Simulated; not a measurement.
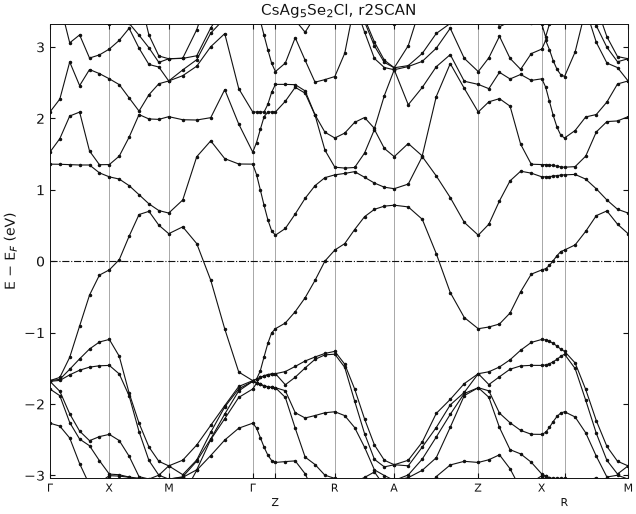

Band structure of CsAg₅Se₂Cl, space group P4/mmm (No. 123), 9 atoms in the cell, a structure borrowed from another compound. Method: DFT with r2SCAN, PAW plane waves, no spin polarisation, 6×6×3 k mesh, Fermi-Dirac smearing of 0.013 eV. Energies are counted from the Fermi level. The path runs straight from each named point to the next. The path has few k points, so lines between them are rough.

A metal: bands cross the Fermi level along this path. At R the nearest levels lie 1.26 eV below and 0.16 eV above the Fermi level.

The structure was built from a prototype or by substitution, so it need not be a known phase. The electron count is odd and the run has no spin polarisation, so a magnetic state may lie lower. The atoms aren't at rest in this cell (largest force 0.8 eV/Å), so the relaxed material can differ.

The run behind this (9 atoms in its input) took 46 s of wall time on one thread (processor not recorded). The program was a development build.
